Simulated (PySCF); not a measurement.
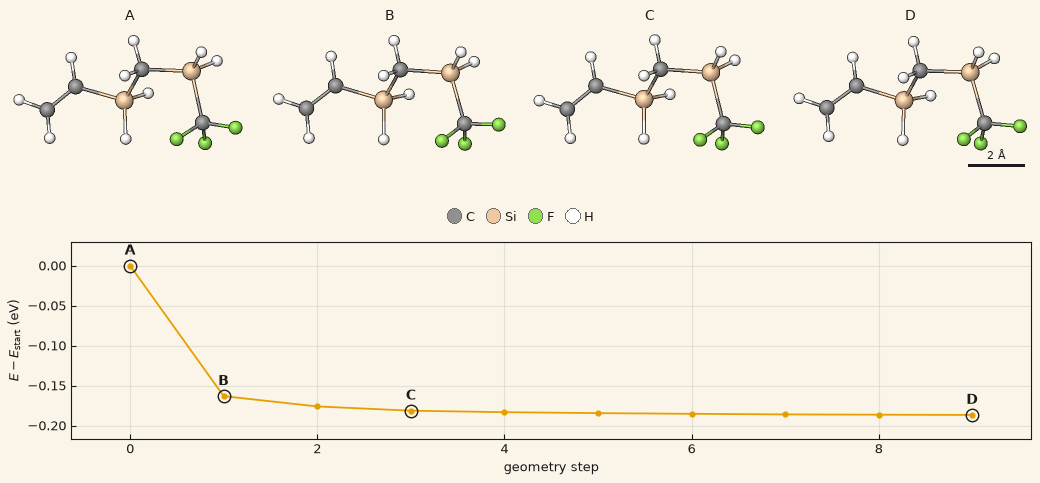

Frames of a relaxation of C$_{4}$H$_{9}$F$_{3}$Si$_{2}$, marked on the history of the run. Style: ball-and-stick. Shown at a tilt.

The start comes from GFN2-xTB. Its atoms were then displaced at random by about 0.01 Å.

These are results of PySCF, PBE0-D3(BJ)/def2-SVP geometry optimisation, gas phase, not measurements. 

Question: What happens along the run?

Answer: Over 9 geometry steps the energy falls by 0.187 eV. An F atom moves most after the best rigid fit: 0.31 Å. By element the largest moves are F 0.31 Å, H 0.24 Å, C 0.10 Å, Si 0.08 Å. Near-neighbour distances that change, for instance: C–Si 1.953 → 1.893 Å, C–H 1.046 → 1.096 Å, H–Si 1.457 → 1.492 Å, C–F 1.368 → 1.340 Å. Bond angles that change, for instance: C–Si–H 115.6° → 112.2°, C–Si–C 106.1° → 109.2°, H–C–H 103.2° → 106.3°. Cost: 5.7 min on 1 thread of Intel(R) Xeon(R) Processor @ 2.50GHz, with other jobs on the host. From step 0 to 1: an F atom moves most (0.23 Å), energy −0.163 eV. From step 1 to 3: F atoms move most (0.12 Å), energy −0.018 eV. From step 3 to 9: an F atom moves most (0.16 Å), energy −0.005 eV.

| step | E − E(0), eV |
| --- | --- |
| 0 | 0.0000 |
| 1 | -0.1633 |
| 2 | -0.1761 |
| 3 | -0.1814 |
| 4 | -0.1833 |
| 5 | -0.1845 |
| 6 | -0.1853 |
| 7 | -0.1861 |
| 8 | -0.1864 |
| 9 | -0.1868 |
